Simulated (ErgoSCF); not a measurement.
# C2H2F (SMILES C=[C]F) at 6 levels

We compute a comparison of 6 runs (UHF/STO-3G, UHF/3-21G, UHF/def2-SVP, UB3LYP5/6-31G*, UPBE0/def2-SVP, UBP86/6-311G**) of C2H2F. 

Program for the calculation: ErgoSCF 3.8.

1 further run of the same task is left out (set aside as unsound or not needed).

## Step 1: The structure to begin with

The species is C2H2F (5 atoms), meant as a doublet with charge 0. SMILES: `C=[C]F`. The coordinates come from a PBE0-D4/def2-TZVP relaxation.

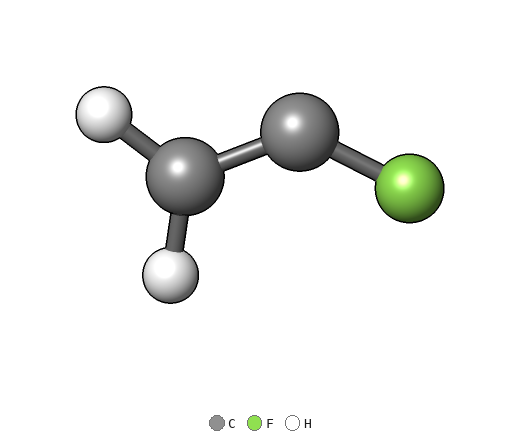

The structure, seen from a chosen angle (carbon grey, fluorine green, hydrogen white).

## Step 2: A single-point energy at UHF/STO-3G (run 1)

ergo.in

```
set_nthreads("env")
molecule_inline Angstrom
C      0.488200    -0.200400     0.008400
C     -0.592700     0.393700     0.447100
F     -1.725600     0.629500    -0.148900
H      0.534700    -0.590400    -1.005400
H      1.345200    -0.306200     0.657500
EOF
scf.use_diagonalization = 1
basis = "STO-3G"
spin_polarization = 1
scf.output_mulliken_pop = 1
charge = 0
tmpdir = "."
scf.max_number_of_iterations = 120
run "HF"
```

The basis set STO-3G is read from a file made from the Basis Set Exchange's data (not shown).

Started as:

```sh
$ ergo ergo.in
```

The log of the run:

```text
[...]
INSC SCF_general constructor, number of basis functions: 17
[...]
INSC Energy   1 =       -143.44591415041
[...]
INDE E_LUMO =          0.27360470359
[...]
INSC Energy  28 =       -173.89651945433  ( diff     -0.000000000002956 )
[...]
RESC CONVERGED after  28 iterations.
RESC FINAL ENERGY:       -173.89651945433
RESC FINAL <S2> =          1.06036260670
[...]
INSC SCF: dipole_moment_x [atomic units] =       0.19904309
INSC SCF: dipole_moment_y [atomic units] =      -0.06420684
INSC SCF: dipole_moment_z [atomic units] =       0.04249314
[...]
```

It took 1.9 s on 1 thread of Arm Neoverse V2, shared host; peak memory 0.26 GiB.

## Step 3: A single-point energy at UHF/3-21G (run 2)

input.ego

```
# C2H2F
set_nthreads(1)
molecule_inline
C    0.92256429  -0.37870112   0.01587370
C   -1.12004067   0.74398518   0.84489655
F   -3.26091140   1.18958260  -0.28138022
H    1.01043656  -1.11569430  -1.89993065
H    2.54205958  -0.57863414   1.24249493
EOF
tmpdir = "."
spin_polarization = 1
scf.output_mulliken_pop = 1
scf.max_number_of_iterations = 120
scf.use_diagonalization = 1
basis = "3-21G"
charge = 0
run "HF"
```

The basis set 3-21G is read from a file made from the Basis Set Exchange's data (not shown).

Started as:

```sh
$ ergo input.ego
```

The log of the run:

```text
[...]
INSC SCF_general constructor, number of basis functions: 31
[...]
INSC Energy   1 =       -106.88856837052
[...]
INDE E_LUMO =          0.12616454996
[...]
INSC Energy  26 =       -175.27663983953  ( diff     -0.000000000008697 )
[...]
RESC CONVERGED after  26 iterations.
RESC FINAL ENERGY:       -175.27663983953
RESC FINAL <S2> =          0.95970848030
[...]
INSC SCF: dipole_moment_x [atomic units] =       0.52976186
INSC SCF: dipole_moment_y [atomic units] =      -0.19661518
INSC SCF: dipole_moment_z [atomic units] =       0.04295376
[...]
```

It took 2.1 s on 1 thread of Arm Neoverse V2, shared host; peak memory 0.26 GiB.

Runs 3 to 5 aren't shown in full; the table further down has their settings and results.

## Step 4: A single-point energy at UBP86/6-311G(d,p) (run 6)

input.ego

```
# single point, C2H2F
set_nthreads(1)
molecule_inline
C      0.92256429    -0.37870112     0.01587370
C     -1.12004067     0.74398518     0.84489655
F     -3.26091140     1.18958260    -0.28138022
H      1.01043656    -1.11569430    -1.89993065
H      2.54205958    -0.57863414     1.24249493
EOF
basis = "6-311G**"
XC.angint = 41
XC.sparse_mode = 0
scf.max_number_of_iterations = 120
XC.radint = 1e-11
scf.output_mulliken_pop = 1
spin_polarization = 1
scf.use_diagonalization = 1
tmpdir = "."
run "BP86"
```

The basis set 6-311G** is read from a file made from the Basis Set Exchange's data (not shown).

Started as:

```sh
$ ergo input.ego
```

The log of the run:

```text
[...]
INDF Weighted mixed functional:
[...]
INSC Energy   1 =        -84.58240660394
[...]
INDE E_LUMO =         -0.13382860056
[...]
INSC Energy  24 =       -177.18621288758  ( diff     -0.000000000002615 )
[...]
RESC CONVERGED after  24 iterations.
RESC FINAL ENERGY:       -177.18621288758
RESC FINAL <S2> =          0.75672647236
[...]
INSC SCF: dipole_moment_x [atomic units] =       0.26685568
INSC SCF: dipole_moment_y [atomic units] =      -0.14757272
INSC SCF: dipole_moment_z [atomic units] =      -0.11081297
[...]
```

Wall time 14 s (1 thread of Arm Neoverse V2, shared host); peak memory 0.26 GiB.

## Step 5: Overview of the runs

```csv
run,level,solver,iteration cap,energy (Eh),dipole moment (D),⟨S²⟩,wall time
1,UHF/STO-3G,diagonalisation,120,-173.896519,0.54,1.060,1.9 s
2,UHF/3-21G,diagonalisation,120,-175.276640,1.44,0.960,2.1 s
3,UHF/def2-SVP,diagonalisation,120,-176.101261,1.31,0.939,12 s
4,UB3LYP5/6-31G* (spherical functions),purification,150,-177.045472,0.79,0.760,15 s
5,UPBE0/def2-SVP,diagonalisation,120,-176.814076,0.89,0.764,14 s
6,UBP86/6-311G**,diagonalisation,120,-177.186213,0.82,0.757,14 s
```

## Step 6: Results

| quantity | value |
| --- | --- |
| run 6: total energy | -177.18621 Eh |
| run 6: dipole moment | 0.82 D |
| run 6: ⟨S²⟩ | 0.757 |

In words: The dipole moment (its size) runs from 0.54 D (UHF/STO-3G) to 1.44 D (UHF/3-21G). Totals of different functionals can't be ranked against each other. In run 1 the basis is minimal, so the values are rough. Spin contamination of the reference: run 1 ⟨S²⟩ = 1.06, run 2 ⟨S²⟩ = 0.96, run 3 ⟨S²⟩ = 0.94. All runs together took 59 s, the longest 15 s.
